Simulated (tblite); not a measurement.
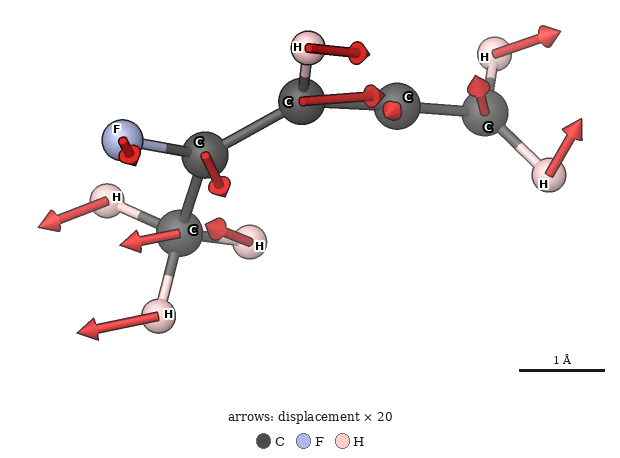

This is a relaxation of C$_{5}$H$_{6}$F (multiplicity 2). The starting structure is drawn; red arrows show the displacements, 20 times their true length. The two geometries are superimposed by the best rigid fit.

Style: ball-and-stick. Shown from a free direction.

All numbers below come from tblite, GFN2-xTB geometry optimisation, gas phase. 

### What happened in the run?

The largest move after the best rigid fit is that of a C atom, 0.068 Å. Largest moves by element: C 0.068 Å, H 0.056 Å, F 0.026 Å. Among the contacts that change: C–C 1.423 → 1.341 Å, C–C 1.335 → 1.380 Å, C–C 1.510 → 1.481 Å, C–F 1.346 → 1.358 Å. Among the angles between lasting bonds that change: H–C–H 118.8° → 114.9°, C–C–H 113.2° → 109.5°, C–C–H 119.5° → 122.5°. The energy falls by 0.213 eV in 34 geometry steps. Cost: 0.15 s on 1 thread of Intel(R) Xeon(R) Processor @ 2.70GHz, on a shared host.
